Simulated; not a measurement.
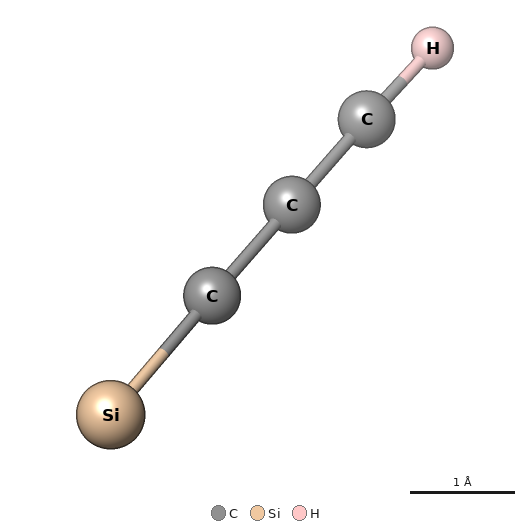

Depth is shown by fading: the farther an atom, the more it takes the colour of the background. The species is neutral and a spin doublet. The geometry was computed by an optimisation with PBE-D4/def2-SVP. No frequency run is at hand to confirm it as a minimum. Masses are those of the most abundant isotopes; constants are for the rigid equilibrium geometry.

Question: What kind of rotor is it, and what are its rotational constants in GHz?

Answer: A linear rotor (C∞v) with B = 2.55 GHz.

The run behind this (5 atoms in its input) needed 48 s (wall time) on 2 threads of AMD EPYC 7R43. The host was shared, so the time is rough. The program was a development build.
